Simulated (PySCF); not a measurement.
## Electronic structure of C4HF9O ((CF3)3COH) in real space

| atom | x (Å) | y (Å) | z (Å) |
| --- | --- | --- | --- |
| O | -0.2383 | -0.2248 | -1.6192 |
| C | -0.0038 | -0.0164 | -0.2756 |
| C | -1.0188 | 1.0239 | 0.2786 |
| F | -0.6797 | 1.4668 | 1.4793 |
| F | -1.1180 | 2.0519 | -0.5458 |
| F | -2.2257 | 0.4552 | 0.3613 |
| C | -0.1377 | -1.3629 | 0.4932 |
| F | -0.3001 | -1.1866 | 1.7944 |
| F | -1.2045 | -2.0149 | 0.0195 |
| F | 0.9212 | -2.1326 | 0.2988 |
| C | 1.4451 | 0.5250 | -0.1675 |
| F | 1.8624 | 0.4804 | 1.0936 |
| F | 1.5050 | 1.7826 | -0.5834 |
| F | 2.2617 | -0.1968 | -0.9123 |
| H | -1.0843 | -0.6807 | -1.7187 |

Geometry: PBE0-D3(BJ)/def2-SVP.

These are results of PBE0/pcSseg-1, SCF density, gas phase, non-relativistic (PySCF), not measurements.

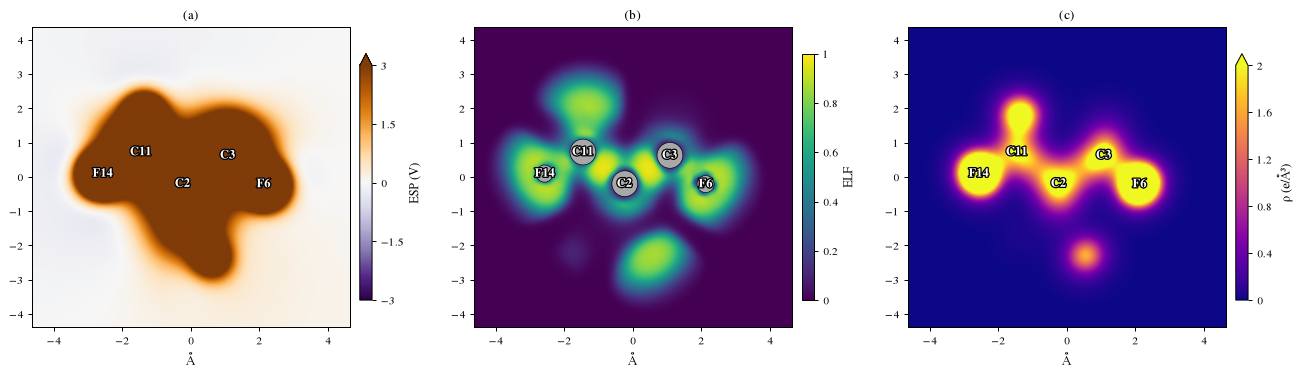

Figure 1. (a) molecular electrostatic potential; (b) ELF; (c) electron density on the plane of atoms C2, C3 and F6. Grey discs cover the atomic cores in the ELF map.

Interpret the plot.

Answer. The section cuts through C and F sites. C–F (1.32 Å): ρ at the midpoint is about 2.5 e/Å³; the ELF peaks at about 0.85 between the atoms; a polar covalent bond. C–C (1.55 Å): the density is about 1.7 e/Å³ at the midpoint; the ELF peaks at about 1 between the atoms, as expected for a covalent bond. The ELF also peaks beside F9, F14, F6 and F13, away from the bonds: lone-pair regions. The potential has no marked negative region in this plane.

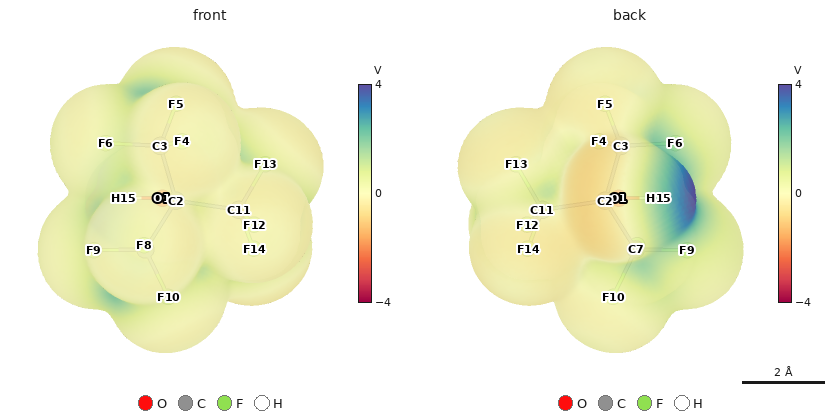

Figure 2. The electrostatic potential painted on the density surface at 0.004 e/bohr³, seen from the front and from behind; the colour scale runs from red (negative) to blue (positive).

Describe the electrostatic potential map.

Answer. The most negative region (about −0.9 V, or −21 kcal/mol for a unit charge) lies over O1, the most positive (about +3.8 V, or +88 kcal/mol for a unit charge) over H15.

What dipole moment does the calculation give?

Answer. Its dipole moment is 1.53 D.

Time and hardware: the PBE0/pcSseg-1 NMR shielding run behind this (15 atoms in its input) took 28 s on 2 threads of Intel Xeon 6975P-C, with a peak memory of 1.9 GiB. The host was shared with other jobs, which can slow a run.
